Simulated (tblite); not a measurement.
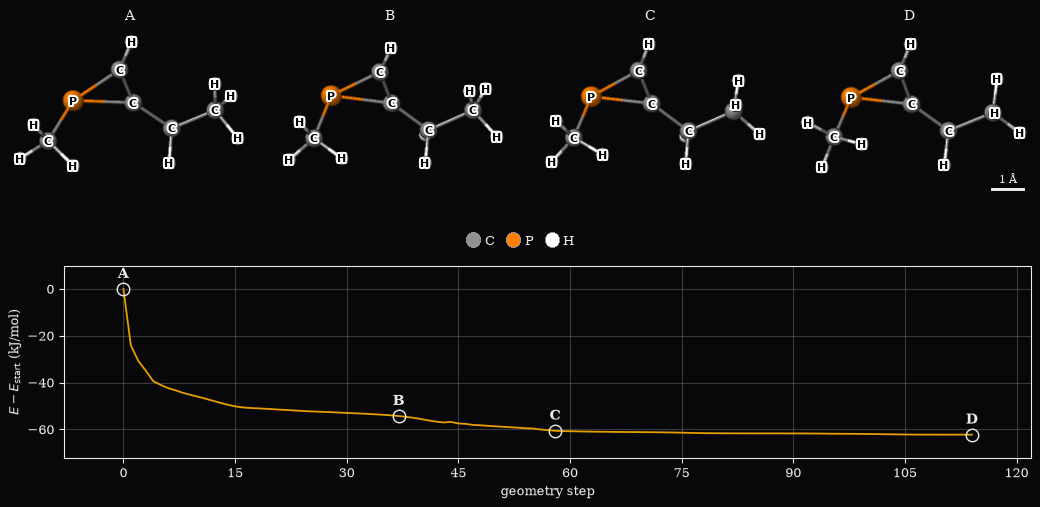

Frames of a relaxation of C5H9P, marked on the history of the run. Style: ball-and-stick. Shown at a tilt.

These are results of GFN2-xTB geometry optimisation, gas phase (tblite), not measurements. 

> Describe the path.

Over 114 geometry steps the energy falls by 62.2 kJ/mol. An H atom moves most after the best rigid fit: 0.97 Å. By element the largest moves are H 0.97 Å, C 0.22 Å, P 0.21 Å. Near-neighbour distances that change, for instance: C–C 1.526 → 1.471 Å, C–H 1.119 → 1.067 Å, C–H 1.128 → 1.088 Å, C–C 1.486 → 1.526 Å. Bond angles that change, for instance: C–P–C 115.0° → 101.4°, C–P–C 114.0° → 101.0°, C–C–H 117.2° → 110.4°. Groups turn about C–C by about 50°, C–P by about 35°. Cost: 0.48 s on 1 thread of Arm Neoverse V2, on a shared host. From step 0 to 37: an H atom moves most (0.36 Å), energy −54.3 kJ/mol. From step 37 to 58: an H atom moves most (0.50 Å), energy −6.30 kJ/mol. From step 58 to 114: an H atom moves most (0.46 Å), energy −1.66 kJ/mol.
